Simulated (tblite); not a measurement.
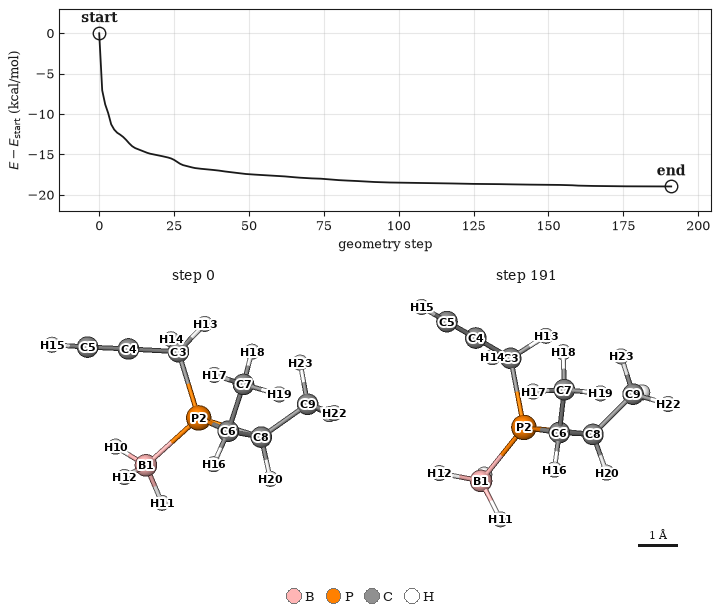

First and last geometry of a relaxation of C$_{7}$H$_{14}$BP, with the history of the run. The picture is a ball-and-stick view, seen at a tilt.

All numbers below come from tblite, GFN2-xTB geometry optimisation, gas phase. 

> Read the history and describe the run.

It converged. An H atom moves most after the best rigid fit: 1.52 Å. Largest moves by element: H 1.52 Å, C 1.05 Å, B 0.48 Å, P 0.33 Å. Among the contacts that change: C–P 1.752 → 1.842 Å, C–P 1.813 → 1.866 Å, B–P 1.905 → 1.947 Å, C–H 1.130 → 1.090 Å. Among the angles between lasting bonds that change: C–P–C 124.1° → 107.9°, B–P–C 112.9° → 125.3°, P–B–H 112.7° → 103.2°. Among other motions, torsion angles change about B–P by about 50°, C–C by about 20°. Over 191 geometry steps the energy falls by 19.0 kcal/mol.

| step | E − E(0), kcal/mol |
| --- | --- |
| 0 | 0.00 |
| 1 | -7.06 |
| 2 | -8.80 |
| 3 | -9.89 |
| 4 | -11.27 |
| 5 | -11.92 |
| 6 | -12.31 |
| 7 | -12.55 |
| 8 | -12.84 |
| 9 | -13.20 |
| 10 | -13.62 |
| 20 | -15.13 |
| 29 | -16.42 |
| 39 | -16.95 |
| 48 | -17.38 |
| 58 | -17.62 |
| 67 | -17.88 |
| 77 | -18.10 |
| 86 | -18.29 |
| 96 | -18.47 |
| 105 | -18.51 |
| 115 | -18.57 |
| 124 | -18.64 |
| 134 | -18.68 |
| 143 | -18.73 |
| 153 | -18.77 |
| 162 | -18.88 |
| 172 | -18.93 |
| 181 | -18.95 |
| 191 | -18.96 |

Time and hardware: the GFN2-xTB geometry optimisation behind this (23 atoms in its input) took 1.4 s of wall time on one thread of Arm Neoverse V2, with a peak memory of 0.18 GiB. The host was shared, so the time is rough.
